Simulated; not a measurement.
# ClF2H4NTi: the cost of one run

Program: an electronic-structure code. Level of theory: RKS r2SCANh/def2-SVP. These are calculated values, not measurements.

## Step 1: The structure to begin with

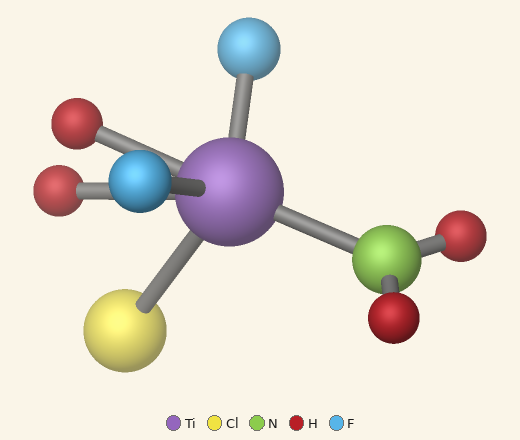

The starting structure, seen from a chosen angle (titanium purple, chlorine yellow, nitrogen green, hydrogen red, fluorine blue).

Structure file:

```xyz
9

Ti    0.0000    0.0000    0.0000
Cl    0.0000    0.0000    2.7200
N     1.9426    0.0000   -0.6860
H     2.4408   -0.9180   -0.8667
H     2.4438    0.9180   -0.8582
F    -0.8619    1.4933   -0.6094
F    -0.8619   -1.4933   -0.6094
H    -1.8980    0.0000    0.6306
H    -1.5955    0.0000    1.6317
```

## Step 2: A restrained relaxation towards end A

Springs on the bonds that form and break draw the guess towards this end; the thresholds are loose.

Input file input.yaml:

```yaml
crystal:
  periodic: [false, false, false]
  atoms:
    - { symbol: Ti, position_ang: [0.0, 0.0, 0.0] }
    - { symbol: Cl, position_ang: [0.0, 0.0, 2.72] }
    - { symbol: "N", position_ang: [1.9426, 0.0, -0.686] }
    - { symbol: H, position_ang: [2.4408, -0.918, -0.8667] }
    - { symbol: H, position_ang: [2.4438, 0.918, -0.8582] }
    - { symbol: F, position_ang: [-0.8619, 1.4933, -0.6094] }
    - { symbol: F, position_ang: [-0.8619, -1.4933, -0.6094] }
    - { symbol: H, position_ang: [-1.898, 0.0, 0.6306] }
    - { symbol: H, position_ang: [-1.5955, 0.0, 1.6317] }
basis:
  gaussian: { orbitals: def2-SVP }
hamiltonian:
  xc: r2scanh
relax:
  f_tol: 0.15
  max_steps: 25
  restrain:
    - { distance: [0, 7], at: 2.9, k: 30.0 }
    - { distance: [8, 1], at: 2.57, k: 30.0 }
    - { distance: [0, 1], at: 2.37, k: 30.0 }
    - { distance: [8, 7], at: 0.66, k: 30.0 }
```

On the command line:

```
$ dft run input.yaml --threads 4 --pin off --max-ram 5120MiB --backend cpu --events-out ev --progress --plain --runs-dir out
```

**Question.** How long does this run take on 4 threads of Intel Xeon Platinum 8259CL at 2.50GHz (Skylake/Cascade Lake), shared host, and how much memory does it need?

About 47 s, with a peak of 0.35 GiB.
